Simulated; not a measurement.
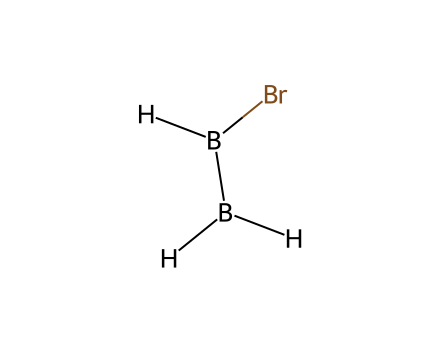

The drawing above gives the connectivity. The computed structure is the end point of a PBE0-D4/def2-TZVP optimisation. No frequency run is at hand to confirm it as a minimum.

What does the molecule look like in three dimensions?

It has 6 atoms: 2 boron, 1 bromine and 3 hydrogen (B₂BrH₃). Its SMILES string is `BBBr`. It has no ring. Among its groups: B–H bond. This geometry has Cs symmetry. Coordination: 2 B trigonal planar.

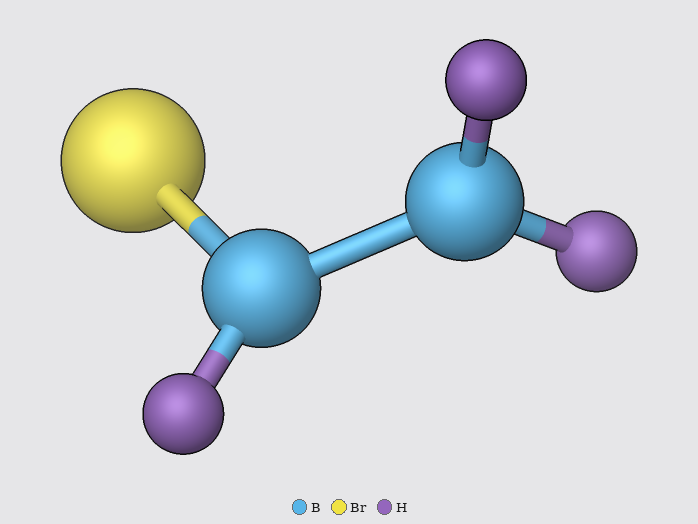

Run time: the PBE0-D4/def2-TZVP relaxation behind this (6 atoms in its input) took 28 s on 2 threads of Intel Xeon Platinum 8259CL. The host was shared, and the program was a development build.
